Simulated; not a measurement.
# C2H6BP: vertical spin-state energies, by script

Aim: vertical spin-state energies, for C2H6BP, run from a script. SMILES: C#C[BH2-][PH3+].

All numbers are computed with an electronic-structure code, driven from Python. Level of theory: PBE/def2-SVP.

## (1) The system

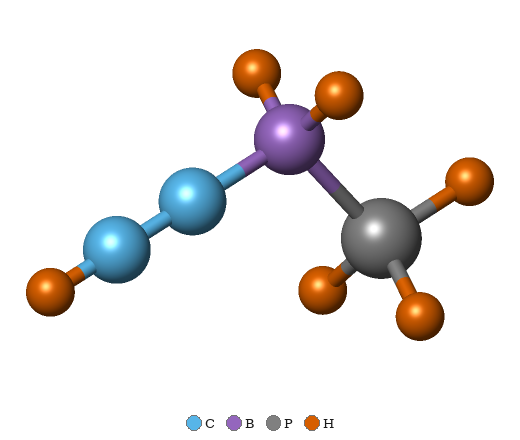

The starting structure, viewed from a chosen angle; carbon blue, boron purple, phosphorus grey, hydrogen orange.

The script holds or builds the structure itself.

## (2) The code

File spin_c2h6bp.py:

```python
"""Vertical spin-state energies of C2H6BP."""

import dft as az

GEOMETRY = """
C     2.38420   -0.41400    0.24710
C     1.31180    0.13430    0.20030
B    -0.06170    0.83680    0.14040
P    -1.40550   -0.43380   -0.26610
H     3.32570   -0.89550    0.28820
H    -0.29700    1.33900    1.19440
H    -0.04170    1.67640   -0.70410
H    -2.65590    0.21020   -0.31990
H    -1.12900   -1.02720   -1.51240
H    -1.43090   -1.42610    0.73210
"""

mol = az.Crystal.molecule()
for line in GEOMETRY.strip().splitlines():
    symbol, *xyz = line.split()
    mol = mol.atom(symbol, [float(v) for v in xyz])

model = (
    mol.calculation()
    .basis(gaussian="def2-SVP")
    .functional("pbe")
)
found = {}
for unpaired in [0, 2, 4]:
    data = model.spin("collinear", total=unpaired).run(threads=1, pin="off").report
    s = unpaired / 2
    found[unpaired] = data["free_energy_ev"]
    print(f"2S+1 = {unpaired + 1}: E = {found[unpaired]:.5f} eV, <S^2> = {abs(data['mean_field']['state']['spin_squared']):.3f} (pure state {s * (s + 1):.2f})")
lowest = min(found, key=found.get)
for unpaired, e in found.items():
    print(f"multiplicity {unpaired + 1}: {23.060548 * (e - found[lowest]):.1f} kcal/mol above the lowest")
```

## (3) What the engine is handed

The engine receives this input (first run):

```yaml
crystal:
  periodic: [false, false, false]
  atoms:
    - { symbol: C, position_ang: [2.3842, -0.414, 0.2471] }
    - { symbol: C, position_ang: [1.3118, 0.1343, 0.2003] }
    - { symbol: B, position_ang: [-0.0617, 0.8368, 0.1404] }
    - { symbol: P, position_ang: [-1.4055, -0.4338, -0.2661] }
    - { symbol: H, position_ang: [3.3257, -0.8955, 0.2882] }
    - { symbol: H, position_ang: [-0.297, 1.339, 1.1944] }
    - { symbol: H, position_ang: [-0.0417, 1.6764, -0.7041] }
    - { symbol: H, position_ang: [-2.6559, 0.2102, -0.3199] }
    - { symbol: H, position_ang: [-1.129, -1.0272, -1.5124] }
    - { symbol: H, position_ang: [-1.4309, -1.4261, 0.7321] }
basis:
  gaussian:
    orbitals: def2-SVP
hamiltonian:
  xc: pbe
magnetization:
  spin_polarized: true
  initial_magnetization: 0.0
```

## (4) Launch

The run is started by

```
> python spin_c2h6bp.py
```

What it wrote:

```text
2S+1 = 1: E = -12120.69866 eV, <S^2> = 0.000 (pure state 0.00)
2S+1 = 3: E = -12115.53587 eV, <S^2> = 2.004 (pure state 2.00)
2S+1 = 5: E = -12110.06545 eV, <S^2> = 6.013 (pure state 6.00)
multiplicity 1: 0.0 kcal/mol above the lowest
multiplicity 3: 119.1 kcal/mol above the lowest
multiplicity 5: 245.2 kcal/mol above the lowest
```

Wall time 63 s (1 thread of Arm Neoverse N1, shared host); peak memory 0.25 GiB.

## (5) What changed from run to run

The engine's inputs for the other runs:

Run 2, against run 1:

```diff
@@ -21 +21 @@
-  initial_magnetization: 0.0
+  initial_magnetization: 2.0
```

Run 3, against run 1:

```diff
@@ -21 +21 @@
-  initial_magnetization: 0.0
+  initial_magnetization: 4.0
```

## (6) The engine's runs

From the records of these 3 runs:

```tsv
run	2S+1	energy from run 1 (eV)	<S²>	SCF cycles	CPU time (s)
1	1	0.0000	0.00	17	5.7
2	3	5.1628	2.00	112	40
3	5	10.6332	6.01	83	16
```

## (7) Summary of results

```
        quantity             value
   runs compared                 3
          lowest  run 1 (2S+1 = 1)
next above it by          5.163 eV
```

**Reading.** In order: multiplicity 1 (+0.00 eV), multiplicity 3 (+5.16 eV) and multiplicity 5 (+10.63 eV), all at the one geometry. The geometry is a force-field or estimated start, not a minimum of this method, and the basis set is short of its limit. All parts are taken at fixed geometry, without zero-point energy.
